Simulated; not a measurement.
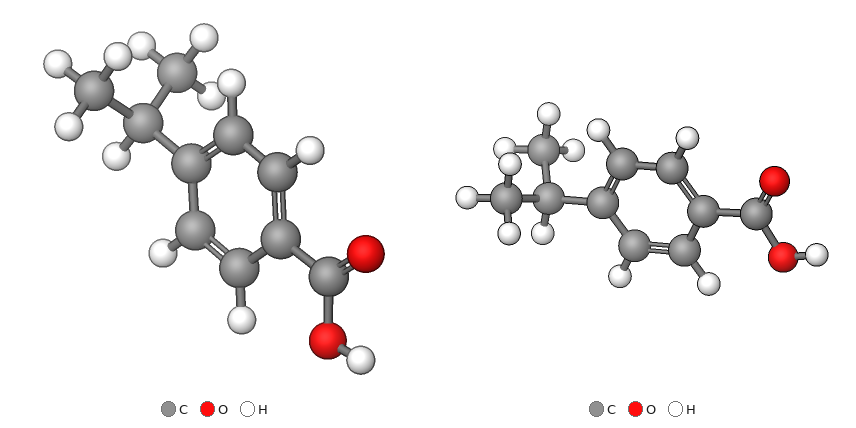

Both panels show the same species.

The computed structure is the end point of a PBE0-D4/def2-TZVP optimisation. No frequency run is at hand to confirm it as a minimum.

### What is the molecular formula?

C10H12O2, 24 atoms: 10 carbon, 12 hydrogen and 2 oxygen.

### Write the SMILES.

CC(C)c1ccc(C(=O)O)cc1

### Name functional groups in it.

Among them: carboxylic acid.

### How many bonds of each kind are drawn?

11 C–H, 10 C–C, 2 C–O, 1 O–H.

### Give the symmetry (Schoenflies symbol).

Cs.

The PBE0-D4/def2-TZVP relaxation behind this (24 atoms in its input) took 46 s (wall time) on one NVIDIA H100 GPU, with 4 threads of AMD EPYC 7R13. The host and GPU were shared, and the program was a development build.
